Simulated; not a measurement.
HF: geometry relaxation

- system: HF
- method: RKS wB97X-V/def2-SVPD

Figures and captions count atoms from 1; the log counts them from 0 in places.

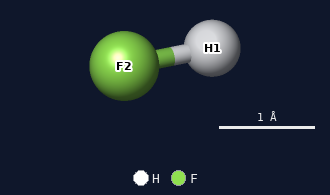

*The structure as given in the input (ball-and-stick view, seen at an oblique angle; atoms are numbered from 1 in the order of the input).*

Bond lengths as drawn: F–H 1.01 Å.

**The input**
```yaml
crystal:
  periodic: [false, false, false]
  atoms:
    - { symbol: H, position_ang: [0.0, 0.0, 0.0] }
    - { symbol: F, position_ang: [0.0, 0.0, 1.01] }
basis:
  gaussian: { orbitals: def2-SVPD }
hamiltonian:
  xc: { name: wB97X-V }
output:
  forces: true
relax:
  f_tol: 0.003
  max_steps: 120
```

Machine: 1 thread of Arm Neoverse V1, 24 GiB of memory available, shared host.

Run as:
```bash
dft run input.yaml --threads 1 --pin off --max-ram 2560MiB --backend cpu --events-out ev --progress --plain --runs-dir out
```

**The program's output**
```
The last accepted step is kept in [file] (removed where the run ends without a failure and the disk answers)
Engine: dft, aarch64-unknown-linux-gnu
Functional definition: wB97X-V
  parameter omega = 0.3/bohr
  parameter cx = 0.167
  parameter cx1 = 0.603
  parameter cx2 = 1.194
  parameter css0 = 0.556
  parameter css1 = -0.257
  parameter cos0 = 1.219
  parameter cos1 = -1.850
  parameter b = 6.0
  parameter c = 0.01
  exchange = spin_sum(e_x_unif_sr(omega)*poly(b97_u_x, 1 - cx, cx1, cx2)) + cx*exact_x_sr(omega) + exact_x_lr(omega)
  correlation = spin_sum(e_c_pw_same_spin*poly(b97_u_same, css0, css1))
      + integral(e_c_pw_opposite_spin*poly(b97_u_opposite, cos0, cos1)) + vv10(b, c)
249 factors; their error is unknown
103 factors; integrals over basis functions are off by at most 1.9e-5 eV
mean field evaluation 1: about -2728.8426 eV, gradient 2.8e1 eV
mean field evaluation 2: about -2728.7161 eV, gradient 3.2e1 eV
mean field evaluation 4: about -2730.1700 eV, gradient 2.6e-1 eV
mean field evaluation 8: about -2730.1841 eV, gradient 7.9e-4 eV
mean field -2730.18414550 eV, -100.3324167618 hartree, gradient 8.0e-6 eV, S^2 0.000000; 0 other end points of the search recorded, 0 dependent functions left out
the calculation of the forces begins
reference -2730.18414414 eV, -100.3324167117 hartree; 5, 5 occupied and 26, 26 virtual orbitals, 249 factors
relax step   1: F+E_penalty+E_count = -2730.18414550 eV  Δ(F+E_penalty+E_count) = +0.000e0 eV  max|allowed force component| = 3.846e0 eV/Å  Δτ_max = 0.0000 Å  (23 SCF iters, accepted)
these checks for a lower state are left out or cut short: starts, cluster_reference, orbital_swaps, neighbouring_geometries, increment
249 factors; their error is unknown
103 factors; integrals over basis functions are off by at most 1.9e-5 eV
mean field evaluation 16: about -2730.3560 eV, gradient 1.0e-1 eV
mean field -2730.35599191 eV, -100.3387320010 hartree, gradient 4.5e-6 eV, S^2 0.000000; 0 other end points of the search recorded, 0 dependent functions left out
the calculation of the forces begins
reference -2730.35599055 eV, -100.3387319509 hartree; 5, 5 occupied and 26, 26 virtual orbitals, 249 factors
relax step   2: F+E_penalty+E_count = -2730.35599191 eV  Δ(F+E_penalty+E_count) = -1.718e-1 eV  max|allowed force component| = 1.235e0 eV/Å  Δτ_max = 0.0325 Å  (26 SCF iters, accepted)
these checks for a lower state are left out or cut short: starts, cluster_reference, orbital_swaps, neighbouring_geometries, increment
249 factors; their error is unknown
103 factors; integrals over basis functions are off by at most 1.9e-5 eV
mean field -2730.36913982 eV, -100.3392151777 hartree, gradient 5.6e-6 eV, S^2 0.000000; 0 other end points of the search recorded, 0 dependent functions left out
the calculation of the forces begins
reference -2730.36913845 eV, -100.3392151275 hartree; 5, 5 occupied and 26, 26 virtual orbitals, 249 factors
relax step   3: F+E_penalty+E_count = -2730.36913982 eV  Δ(F+E_penalty+E_count) = -1.315e-2 eV  max|allowed force component| = 3.548e-1 eV/Å  Δτ_max = 0.0141 Å  (27 SCF iters, accepted)
these checks for a lower state are left out or cut short: starts, cluster_reference, orbital_swaps, neighbouring_geometries, increment
249 factors; their error is unknown
103 factors; integrals over basis functions are off by at most 1.9e-5 eV
mean field evaluation 32: about -2730.3701 eV, gradient 1.0e-1 eV
mean field -2730.37011879 eV, -100.3392511541 hartree, gradient 5.7e-6 eV, S^2 0.000000; 0 other end points of the search recorded, 0 dependent functions left out
the calculation of the forces begins
reference -2730.37011742 eV, -100.3392511039 hartree; 5, 5 occupied and 26, 26 virtual orbitals, 249 factors
relax step   4: F+E_penalty+E_count = -2730.37011879 eV  Δ(F+E_penalty+E_count) = -9.790e-4 eV  max|allowed force component| = 6.974e-2 eV/Å  Δτ_max = 0.0035 Å  (27 SCF iters, accepted)
these checks for a lower state are left out or cut short: starts, cluster_reference, orbital_swaps, neighbouring_geometries, increment
249 factors; their error is unknown
103 factors; integrals over basis functions are off by at most 1.9e-5 eV
mean field -2730.37015956 eV, -100.3392526523 hartree, gradient 5.4e-6 eV, S^2 0.000000; 0 other end points of the search recorded, 0 dependent functions left out
the calculation of the forces begins
reference -2730.37015819 eV, -100.3392526022 hartree; 5, 5 occupied and 26, 26 virtual orbitals, 249 factors
relax step   5: F+E_penalty+E_count = -2730.37015956 eV  Δ(F+E_penalty+E_count) = -4.077e-5 eV  max|allowed force component| = 9.098e-4 eV/Å  Δτ_max = 0.0006 Å  (20 SCF iters, accepted)
```

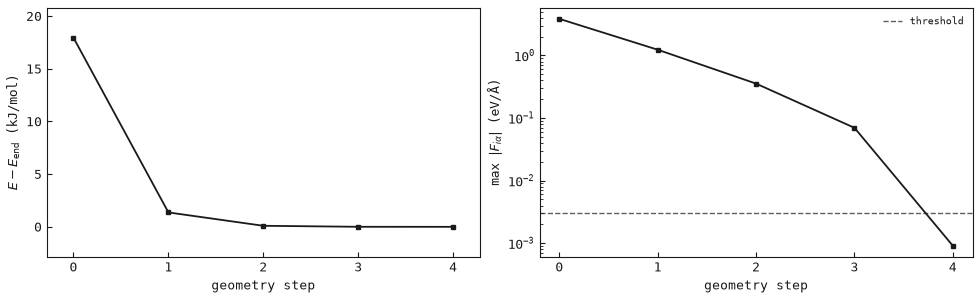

*Progress of the relaxation, step by step (the first geometry is step 0 here and step 1 in the log).*

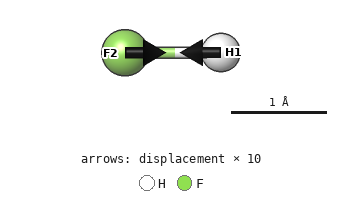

*The starting structure with the displacements as black arrows, magnified 10 times (ball-and-stick view, seen at a tilt). The two geometries are laid on each other by the best rigid fit.*

The largest moves after the best rigid fit, 0.044 Å, are those of H1 and F2. Largest moves by element: H 0.044 Å, F 0.044 Å. Among the contacts that change: H1–F2 1.010 → 0.923 Å. The energy falls by 17.9 kJ/mol in 4 geometry steps. The largest force component goes from 3.8 to 0.00091 eV/Å. (Atoms are counted from 1 in the order of the input.)

```
249 factors; their error is unknown
103 factors; integrals over basis functions are off by at most 1.9e-5 eV
mean field -2730.37015956 eV, -100.3392526523 hartree, gradient 6.4e-6 eV, S^2 0.000000; 1 other end points of the search recorded, 0 dependent functions left out
the calculation of the forces begins
reference -2730.37015819 eV, -100.3392526022 hartree; 5, 5 occupied and 26, 26 virtual orbitals, 249 factors
Total energy: -2730.37015819 eV, -100.3392526022 hartree
Atom 0 at     0.000000     0.000000     0.043616 Å, force    -0.000000     0.000000     0.000910 eV/Å
Atom 1 at    -0.000000    -0.000000     0.966384 Å, force     0.000000    -0.000000    -0.000910 eV/Å
Dipole moment:    -0.000000    -0.000000    -0.382962 e Å
```

**Trajectory as extended XYZ (Å, eV, eV/Å), 5 frames, from step=1 to step=5**
```
2
Properties=species:S:1:pos:R:3:forces:R:3 step=1 energy=-2730.18415
H     0.0000    0.0000    0.0000    0.0000   0.0000   3.8458
F     0.0000    0.0000    1.0100    0.0000   0.0000  -3.8458
2
Properties=species:S:1:pos:R:3:forces:R:3 step=2 energy=-2730.35599
H     0.0000    0.0000    0.0325    0.0000   0.0000   1.2350
F     0.0000    0.0000    0.9775    0.0000   0.0000  -1.2350
2
Properties=species:S:1:pos:R:3:forces:R:3 step=3 energy=-2730.36914
H     0.0000    0.0000    0.0465    0.0000   0.0000  -0.3548
F     0.0000    0.0000    0.9635    0.0000   0.0000   0.3548
2
Properties=species:S:1:pos:R:3:forces:R:3 step=4 energy=-2730.37012
H     0.0000    0.0000    0.0430    0.0000   0.0000   0.0697
F     0.0000    0.0000    0.9670    0.0000   0.0000  -0.0697
2
Properties=species:S:1:pos:R:3:forces:R:3 step=5 energy=-2730.37016
H     0.0000    0.0000    0.0436    0.0000   0.0000   0.0009
F     0.0000    0.0000    0.9664    0.0000   0.0000  -0.0009
```

**Key numbers**

| quantity | value |
| --- | --- |
| outcome | converged |
| total energy | −2730.3702 eV |
| mean-field energy | −2730.3702 eV |
| largest force (length of the vector) at the end | 0.001 eV/Å |
| wall time | 3.9 s |
| peak memory | 0.089 GiB |
